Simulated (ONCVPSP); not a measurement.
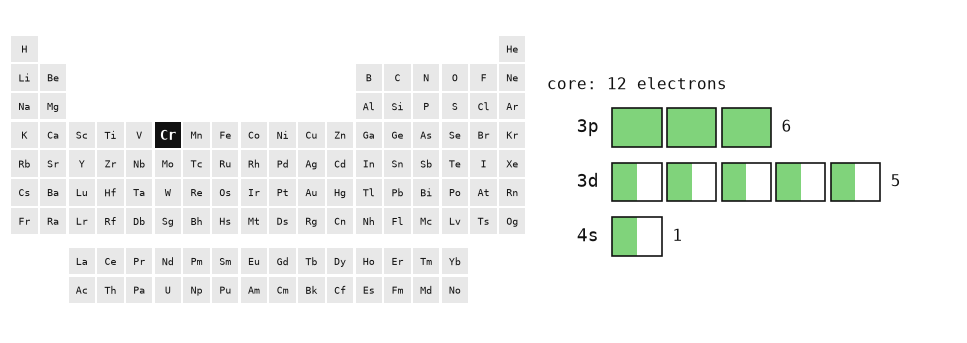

Figure 1. Left, the place of chromium in the periodic table; right, the valence shells of the reference configuration: a box for each of the 2l + 1 orbitals, shaded by the share of the shell that is filled, with the electron count at the right.

# Run report: Cr, pseudopotential generation

System: chromium (Cr, Z = 24), core [Ne] 3s2, reference valence 3p6 3d5 4s1, valence charge 12.
Method: ONCV potential, LDA (Perdew-Wang 92), scalar-relativistic, made with ONCVPSP 4.0.1.

## Input
```
# ATOM AND REFERENCE CONFIGURATION
# atsym  z   nc   nv     iexc    psfile
  Cr 24.00    4    3  -001012      upf
#
#   n    l    f
    1    0    2.00
    2    0    2.00
    2    1    6.00
    3    0    2.00
    3    1    6.00
    3    2    5.00
    4    0    1.00
#
# PSEUDOPOTENTIAL AND OPTIMIZATION
# lmax
    2
#
#   l,   rc,      ep,       ncon, nbas, qcut
    0    2.60    0.00    4    7    2.70
    1    1.50    0.00    4    7    8.00
    2    1.35    0.00    4    8   13.30
#
# LOCAL POTENTIAL
# lloc, lpopt,  rc(5),   dvloc0
    4    4    1.00    0.00
#
# VANDERBILT-KLEINMAN-BYLANDER PROJECTORs
# l, nproj, debl
    0    2    2.30
    1    3    3.40
    2    2    2.70
#
# MODEL CORE CHARGE
# icmod, fcfact, rcfact
    1    0.40    0.00
#
# LOG DERIVATIVE ANALYSIS
# epsh1, epsh2, depsh
   -3.00    5.00    0.02
#
# OUTPUT GRID
# rlmax, drl
    6.00    0.01
#
# TEST CONFIGURATIONS
# ncnf
    4
# nvcnf
#   n    l    f
    3
    3    1    6.00
    3    2    5.00
    4    0    0.00
#
    3
    3    1    6.00
    3    2    4.00
    4    0    0.00
#
    3
    3    1    6.00
    3    2    3.00
    4    0    0.00
#
    3
    3    1    6.00
    3    2    5.50
    4    0    0.50
#
```

Launched with:
```bash
oncvpsp.x < Cr.dat > Cr.out
```

## Log (extracts)
```
ONCVPSP  (Optimized Norm-Conservinng Vanderbilt PSeudopotential)
scalar-relativistic version 4.0.1

#   n    l    f        energy (Ha)
    1    0    2.00    -2.1559744E+02
    2    0    2.00    -2.4455340E+01
    2    1    6.00    -2.0590418E+01
    3    0    2.00    -2.7032797E+00
    3    1    6.00    -1.6665341E+00
    3    2    5.00    -1.1498418E-01
    4    0    1.00    -1.5403243E-01

Reference configufation results
  iterations    37
  all-electron total energy (Ha)   -1.04848122D+03

Begin loop to  construct optimized pseudo wave functions
and semi-local pseudopoentials for all angular momenta

   Wellstate for l =  0  n =  6
     eigenvalue =   2.1460
     asymptotic potential =   2.6460
     half-point radius =  4.2704

Calculating optimized projector #   1

 for l=   0

    Fraction of norm inside rc  0.304501
    Optimizing pswf for qcut=   2.70 a_B^-1,  ecut=   3.65 Ha
    Residual kinetic energy error=  4.40D-04 Ha

    Energy error per electron        Cutoff
         Ha          eV             Ha
         0.01000     0.27211        1.81
         0.00100     0.02721        3.21
         0.00010     0.00272        7.70
         0.00001     0.00027       16.16

Calculating optimized projector #   2

 for l=   0

    Fraction of norm inside rc  0.183093
    Optimizing pswf for qcut=   2.70 a_B^-1,  ecut=   3.65 Ha
    Residual kinetic energy error=  1.12D-01 Ha

    Energy error per electron        Cutoff
         Ha          eV             Ha
         0.01000     0.27211        7.10
         0.00100     0.02721       18.65
         0.00010     0.00272       23.33
         0.00001     0.00027       26.22

   Wellstate for l =  1  n =  5
     eigenvalue =   1.7335
     asymptotic potential =   2.2335
     half-point radius =  3.3690

   Wellstate for l =  1  n =  6
     eigenvalue =   5.1335
     asymptotic potential =   5.6335
     half-point radius =  2.8727

Calculating optimized projector #   1

 for l=   1

    Fraction of norm inside rc  0.901305
    Optimizing pswf for qcut=   8.00 a_B^-1,  ecut=  31.98 Ha
    Residual kinetic energy error=  1.71D-05 Ha

    Energy error per electron        Cutoff
         Ha          eV             Ha
         0.01000     0.27211       19.49
         0.00100     0.02721       24.74
         0.00010     0.00272       28.93
         0.00001     0.00027       37.51

Calculating optimized projector #   2

 for l=   1

    Fraction of norm inside rc  0.086305
    Optimizing pswf for qcut=   8.00 a_B^-1,  ecut=  31.98 Ha
    Residual kinetic energy error=  1.14D-05 Ha

    Energy error per electron        Cutoff
         Ha          eV             Ha
         0.01000     0.27211       17.30
         0.00100     0.02721       23.23
         0.00010     0.00272       28.18
         0.00001     0.00027       32.49

Calculating optimized projector #   3

 for l=   1

    Fraction of norm inside rc  0.107909
    Optimizing pswf for qcut=   8.00 a_B^-1,  ecut=  31.98 Ha
    Residual kinetic energy error=  4.86D-05 Ha

    Energy error per electron        Cutoff
         Ha          eV             Ha
         0.01000     0.27211       20.54
         0.00100     0.02721       26.46
         0.00010     0.00272       30.74
         0.00001     0.00027       38.23

   Wellstate for l =  2  n =  5
     eigenvalue =   2.5850
     asymptotic potential =   3.0850
     half-point radius =  3.1656

Calculating optimized projector #   1

 for l=   2

    Fraction of norm inside rc  0.555552
    Optimizing pswf for qcut=  13.30 a_B^-1,  ecut=  88.40 Ha
    Residual kinetic energy error=  3.33D-06 Ha

    Energy error per electron        Cutoff
         Ha          eV             Ha
         0.01000     0.27211       45.30
         0.00100     0.02721       56.45
         0.00010     0.00272       65.33
         0.00001     0.00027       74.05

Calculating optimized projector #   2

 for l=   2

    Fraction of norm inside rc  0.090283
    Optimizing pswf for qcut=  13.30 a_B^-1,  ecut=  88.40 Ha
    Residual kinetic energy error=  1.20D-07 Ha

    Energy error per electron        Cutoff
         Ha          eV             Ha
         0.01000     0.27211       46.79
         0.00100     0.02721       59.36
         0.00010     0.00272       69.16
         0.00001     0.00027       77.07

Construct Vanderbilt / Kleinmman-Bylander projectors

B matrix Hermiticity error, ll=   0
   1   2   -7.3638E-05

  Orthonormal projector coefficients  6.8693E+00  6.9961E-01

B matrix Hermiticity error, ll=   1
   1   2   -3.2333E-04
   1   3    5.5636E-04
   2   3    1.8530E-04

  Orthonormal projector coefficients  7.7578E+00  1.4910E+00  2.9129E-01

B matrix Hermiticity error, ll=   2
   1   2   -1.9781E-04

  Orthonormal projector coefficients -1.0415E+01 -2.2354E+00

Model core correction analysis
  based on d2Exc/dn_idn_j

d2excae - all-electron derivatives

   -3.475334D-02   -2.326597D-02   -2.554873D-03
   -2.326623D-02   -1.986303D-02   -5.612150D-03
   -2.554805D-03   -5.611661D-03   -6.721078D-03

d2excps - pseudofunction derivatives with no core correction

   -4.349973D-02   -2.989137D-02   -2.346400D-03
   -2.989202D-02   -2.406467D-02   -5.803936D-03
   -2.346333D-03   -5.803455D-03   -6.924932D-03

rms 2nd derivative error    4.498790E-03

Polynomial model core charge

d2excps - pseudofunction derivatives with core correction

   -3.500975D-02   -2.466287D-02   -2.185374D-03
   -2.466312D-02   -2.063445D-02   -5.601082D-03
   -2.185295D-03   -5.600598D-03   -6.819440D-03

rms 2nd derivative error    7.338202E-04

Pseudoatom total energy  -60.171795

Diagnostic tests using Vanderbilt-Kleinman-Bylander pseudopotentials
  1 or more projectors used as specified by nproj input data

   l    rcore       rmatch      e in        delta e   norm test  slope test

   0   2.6061352   2.6852631  -0.1540324  -0.0000002   1.0000352   0.9999863
   0   2.6061352   2.6852631   2.1459676   0.0000221   1.0000999   1.0000999

   1   1.5030821   1.5487190  -1.6665341   0.0002355   1.0000967   1.0002081
   1   1.5030821   1.5487190   1.7334659   0.0002047   1.0002543   1.0002543
   1   1.5030821   1.5487190   5.1334659   0.0002748   1.0002645   1.0002645

   2   1.3577413   1.3989653  -0.1149842   0.0000009   1.0000611   1.0000588
   2   1.3577413   1.3989653   2.5850158   0.0000418   1.0002231   1.0002231

 Testing for bound ghosts
   n   l    E NL Schr. Eq   E Basis Diag.   E Cutoff

       0                       -0.421078     27.45  WARNING - GHOST(-)
   1   0       -0.154033       -0.149839     27.45

   2   1       -1.666299       -1.666277    134.42

   3   2       -0.114983       -0.097845    186.62

 Testing for highly-localized positive-energy ghosts
       l    <radius>/rc     E Basis Diag.   E Cutoff

Test configuration 0

   n   l     f        eae           eps        diff
   1   0  2.0000 -215.59744222
   2   0  2.0000  -24.45533960
   2   1  6.0000  -20.59041832
   3   0  2.0000   -2.70327965
   3   1  6.0000   -1.66653405   -1.66629852    2.36D-04
   3   2  5.0000   -0.11498418   -0.11498329    8.89D-07
   4   0  1.0000   -0.15403243   -0.15403265   -2.23D-07

    Total energies and differences
      AE_ref= -1.04848122D+03  AE_tst= -1.04848122D+03  dif=  0.00D+00
      PS_ref= -6.01717946D+01  PS_tst= -6.01717946D+01  dif=  3.84D-13
      PSP excitation error= -3.84D-13

Test configuration 1

   n   l     f        eae           eps        diff
   1   0  2.0000 -215.85898812
   2   0  2.0000  -24.70715512
   2   1  6.0000  -20.84311715
   3   0  2.0000   -2.96327971
   3   1  6.0000   -1.92781864   -1.92541209    2.41D-03
   3   2  5.0000   -0.37339174   -0.37268126    7.10D-04

    Total energies and differences
      AE_ref= -1.04848122D+03  AE_tst= -1.04821909D+03  dif=  2.62D-01
      PS_ref= -6.01717946D+01  PS_tst= -5.99091153D+01  dif=  2.63D-01
      PSP excitation error= -5.40D-04

Test configuration 2

   n   l     f        eae           eps        diff
   1   0  2.0000 -216.38447979
   2   0  2.0000  -25.24789720
   2   1  6.0000  -21.38224049
   3   0  2.0000   -3.48344412
   3   1  6.0000   -2.44173179   -2.44026551    1.47D-03
   3   2  4.0000   -0.85052338   -0.84960142    9.22D-04

    Total energies and differences
      AE_ref= -1.04848122D+03  AE_tst= -1.04761848D+03  dif=  8.63D-01
      PS_ref= -6.01717946D+01  PS_tst= -5.93094606D+01  dif=  8.62D-01
      PSP excitation error=  4.10D-04

Test configuration 3

psatom: WARNING lschvkbb convergence error n,l,iter=   3   2   3
ea(ii),et,emin,emax -1.149833E-01 -1.264816E-01 -1.264816E-01 -1.264816E-01
run_config: WARNING for fully non-local PS atom, stg. 1
 WARNING no output for configuration 4

Test configuration 4

psatom: WARNING lschvkbb convergence error n,l,iter=   3   2  51
ea(ii),et,emin,emax -8.288200E-02 -7.459380E-02 -7.459380E-02 -7.459380E-02
run_config: WARNING for fully non-local PS atom, stg. 1
 WARNING no output for configuration 5
```

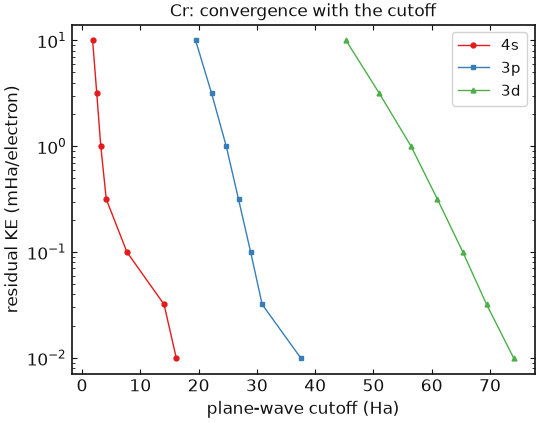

Figure 2. Residual kinetic energy of the pseudo-waves (the first of each channel, and further valence shells) beyond the plane-wave cutoff, as the generator prints it.

- Cutoffs for the occupied states: 56 Ha for 1 mHa and 65 Ha for 0.1 mHa per electron. The first is set by 3d.
- Cutoffs for 1 mHa per electron: 3d: 56 Ha; 3p: 25 Ha; 4s: 3.2 Ha.
- Hardest wave at 1 mHa per electron: 3d, with rc = 1.35 bohr and qcut = 13.3 1/bohr. The optimisation minimises, but can't always remove, the kinetic energy above qcut²/2 = 88.4 Ha, and a larger rc would as a rule soften the wave at some cost in transferability. The potential isn't sound: its ghost test gives GHOST(-) flagged for s at -11.5 eV; no localised positive-energy state flagged.

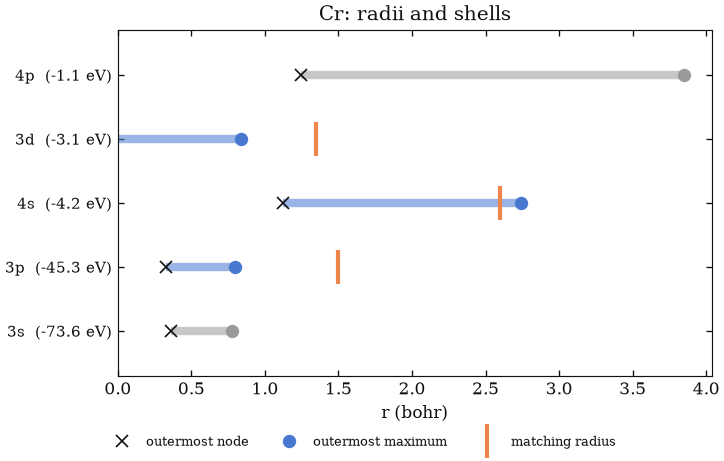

Figure 3. Outer shells of the all-electron reference atom: each bar runs from the outermost node (or the nucleus) to the outermost maximum of u(r); the tick is the radius chosen for the pseudo-wave. Shells without a tick have no pseudo-wave of their own. Levels, nodes and maxima are from ld1.x, scalar-relativistic.

- Radii against the shells: 3p: 1.50 bohr, outside the maximum; 4s: 2.60 bohr, between node and maximum; 3d: 1.35 bohr, outside the maximum.

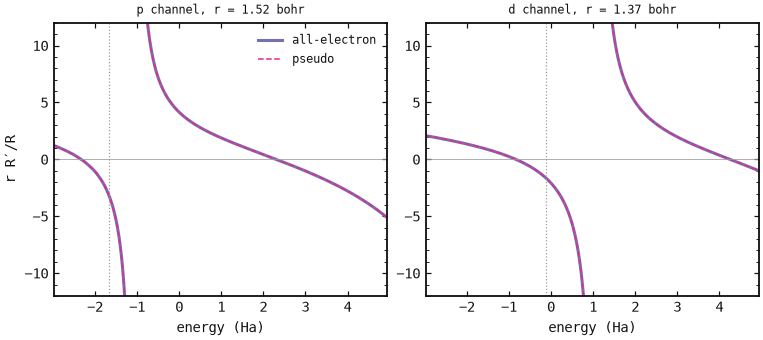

Figure 4. Logarithmic derivatives r R′/R at the test radius against energy, all-electron atom (solid) and pseudo-atom (dashed). Here R(r) is the radial function. The dotted line marks the reference energy of the channel. Not drawn: s: not judged, the stored energies step over a narrow level; f: not judged.

- Zeros of the logarithmic derivative: p: all-electron -2.3 and 2.3 Ha, pseudo -2.3 and 2.3 Ha; d: all-electron -0.8 and 4.2 Ha, pseudo -0.8 and 4.3 Ha.
- Poles, where the radial function vanishes at the test radius: p: all-electron at -1.1 Ha, pseudo at -1.1 Ha; d: all-electron at 1.1 Ha, pseudo at 1.1 Ha.

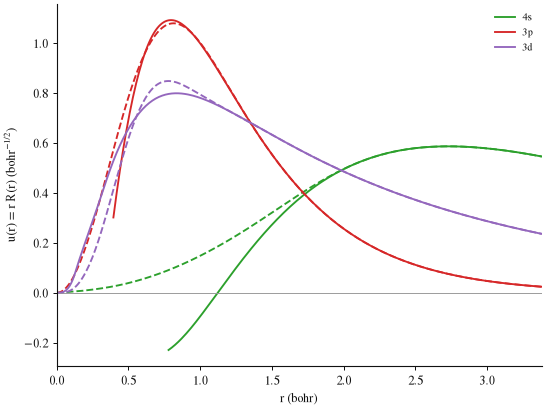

Figure 5. Pseudo-waves (dashed) against the all-electron radial functions (solid). The innermost oscillations of some all-electron curves aren't drawn. Reference configuration 3p6 3d5 4s1.

- Matching radii: 4s at 2.60 bohr; 3p at 1.50 bohr; 3d at 1.35 bohr. The curves merge smoothly, so the plot gives these only roughly.
- Nodes of the pseudo-waves: 4s has no node; 3p has no node; 3d has no node.
- Cutoffs needed: 56 Ha (loose) and 65 Ha (tight), as the cutoffs at which the residual kinetic energy of the hardest occupied pseudo-wave falls to 1 and 0.1 mHa per electron.

## Key numbers

- outcome: generated, with a ghost state
- cutoffs needed: 56 Ha and 65 Ha (the cutoffs at which the residual kinetic energy of the hardest occupied pseudo-wave falls to 1 and 0.1 mHa per electron)
- ghost test: GHOST(-) flagged for s at -11.5 eV; no localised positive-energy state flagged
- configuration tests: 2 of 4 tests not solved
- rms error of d²Exc/dni dnj: 4.50 mHa without and 0.73 mHa with the model core
- largest excitation error among the tests solved: -15 meV (all-electron minus pseudo) for 3p6 3d5 4s0
- range over which the phases arctan(r R′/R) at the test radius agree within 0.05 rad (a looser test near the poles than one of phase shifts): p: over the whole range computed; d: over the whole range computed; s: not judged, the stored energies step over a narrow level; f: not judged, local potential alone
- hardware: 1 CPU thread, shared host
- wall time: 4.5 s

## Remarks

The potential has a bound ghost state, so it can't be used as it stands. Warnings of the program, in the generation or the tests: psatom: WARNING lschvkbb convergence error n,l,iter= 3 2 3; psatom: WARNING lschvkbb convergence error n,l,iter= 3 2 51.
